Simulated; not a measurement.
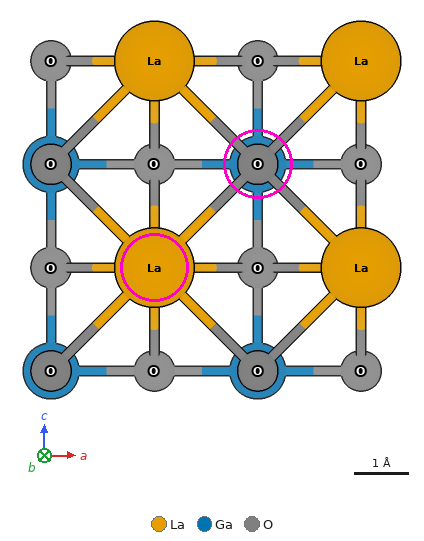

Perfect LaGaO3. A ball-and-stick model of the atoms within 4.6 Å of one point, in a slice 4.2 Å thick across the line of sight, seen along the b axis.

Method: DFT, PBEsol, PAW, plane waves. Settings: plane-wave cutoff 420 eV; k-point mesh 1 × 1 × 1; mesh shifted by (0.25, 0.25, 0.25); no spin polarisation. Fermi-Dirac smearing of 0.01 eV. The axes drawn are those of the host's conventional cell.

A gallium atom is replaced by magnesium and an extra gallium atom is put between the host's atoms (an interstitial), the two sites 2.7 Å apart at the ringed places, in charge state 0. The supercell has 40 sites, and the atoms are relaxed at the host's cell.

> Predict the relaxed surroundings of the defect.

In the host the Ga atom has 6 O at 1.93 Å; the Mg atom ends with 6 O at 1.90 to 2.13 Å. The Ga atom starts at a place that has, in the undisturbed host, about 2 La at 1.93 to 1.94 Å, 4 O at 1.93 Å around it and ends with 3 O at 1.89 to 2.07 Å. Of the host's atoms, a lanthanum atom moves furthest from its site, by 0.89 Å. The Mg atom itself moves about 0.29 Å from where it was put, the exact value depending on how a shift of the host is counted. The Ga atom itself moves about 0.87 Å from where it was put, the exact value depending on how a shift of the host is counted.

The relaxed defect, seen from the same direction:

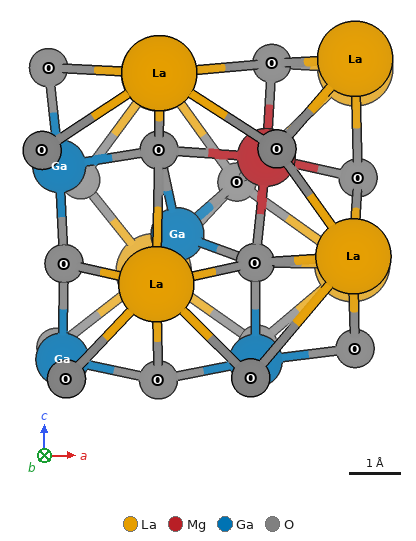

Limits of the set-up: the periodic images lie only 7.7 Å apart, so the values are limited by the cell's size.

The PBEsol relaxation behind this (41 atoms in its input) took 35 s (wall time) on 8 threads of Intel Xeon 6975P-C. Command: `dft run in.yaml --threads 8 --pin off --max-ram 13300MiB --runs-dir r --events-out ev --progress --plain`. The machine was shared with other jobs. The program was a development build.
